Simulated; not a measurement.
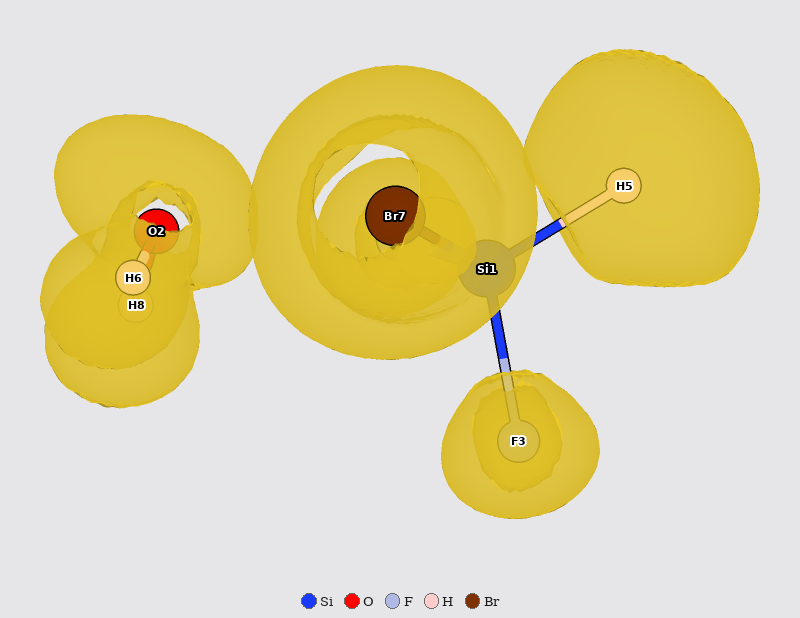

*BrF$_{2}$HSi···H$_{2}$O. Isosurface of the ELF at 0.8 (yellow), seen from one side. Only the valence region is drawn (cores and ρ < 0.01 e/Å³ removed).*

Not at a stationary point (largest force 0.6 eV/Å).

Method: RKS BLYP/def2-SVP.

```xyz
8

Si   -0.2686    1.0691   -0.5108
O     0.5499   -1.3919    1.1508
F    -1.5118    0.6096   -1.4550
F    -0.7667    0.8255    1.0168
H    -0.0281    2.5329   -0.6304
H     0.8048   -1.9850    0.4198
Br    1.5695    0.0267   -1.3915
H    -0.3491   -1.6869    1.4000
```

Question: What do the ELF domains correspond to?

Answer: The ELF exceeds this value in one region between bonded Br–Si atoms (shared pairs), one region around a hydrogen nucleus, one ring or bowl of non-bonding electrons around Br, two regions wrapped around F (its lone pairs, merged into a ring or cap) and one joined region spread over several atoms (H, O), in which their bonds and any lone pairs are merged.

Values along some short contacts:
Si1···O2 (3.08 Å): the ELF dips to about 0.05 between them. Si–F (1.63 Å): the ELF peaks at about 0.85 in the valence shell of F, 0.5 Å from its nucleus, and is about 0.45 at the midpoint.

Time and hardware: the BLYP/def2-SVP relaxation behind this (8 atoms in its input) needed 19 s (wall time) on 2 threads of Arm Neoverse V2, with a peak memory of 0.15 GiB. Launch command: `dft run input.yaml --threads 2 --pin off --max-ram 3072MiB --backend cpu --events-out ev --progress --plain --runs-dir out`. The host was shared with other jobs. The program was a development build.
